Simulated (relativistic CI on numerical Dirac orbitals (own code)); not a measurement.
# Run report: Nb³⁺, relativistic CI calculation

System: Nb³⁺.
Method: Dirac-Coulomb-Breit CI, KLI orbitals optimised for each configuration, model QED (radiative potential, 1s self-energy scaled to tabulated hydrogen-like ionisation energies), valence Slater integrals scaled by 0.8, one configuration in a parametric crystal field (relativistic CI on numerical Dirac orbitals, in-house).

## Input
```
atom Nb  Z=41  charge=3  electrons=38
nucleus A=93  rms_radius_fm=4.3240
hamiltonian dirac-coulomb  breit=on  qed=on  c_scale=1
orbitals kli  potential=per-configuration
slater_scale 0.8
correlation none
mixing on
configurations
  [Kr] 4d2
end
crystal_field D4h 10Dq=20300 Ds=1770 Dt=-260
```

The program writes its results to a structured record and prints no log; tables and figures of this report are taken from that record.

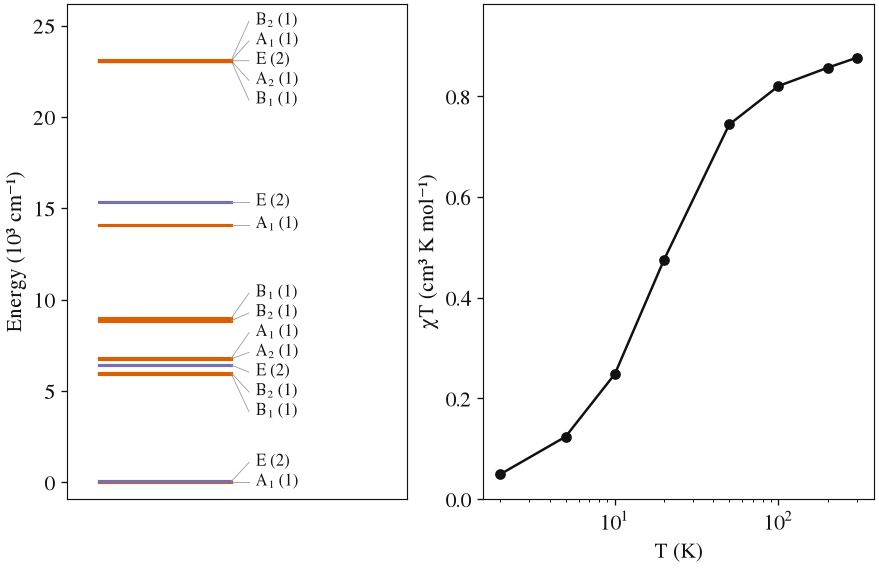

Figure 1. Nb³⁺ (4d²) in a field of D4h symmetry with 10Dq = 20,300, Ds = 1,770, Dt = −260 cm⁻¹. Labels give the double-group representation and, in brackets, the degeneracy; the lowest 16 of 35 levels are drawn. One open-shell configuration in a parametric field without covalency; powder susceptibility by Van Vleck's formula. The ground level is A₁, a singlet, with total spin S = 1.00 (from expectation values). The next level lies at 43 cm⁻¹ (E). The field lowers the ground state by 19,200 cm⁻¹ against the free ion. χT is 0.0496 cm³ K mol⁻¹ at 2 K, 0.744 at 50 K and 0.877 at 300 K, an effective moment of 2.65 μB at room temperature.

## Key numbers

- outcome: converged
- levels computed: 35
- hardware: 1 CPU thread, shared host
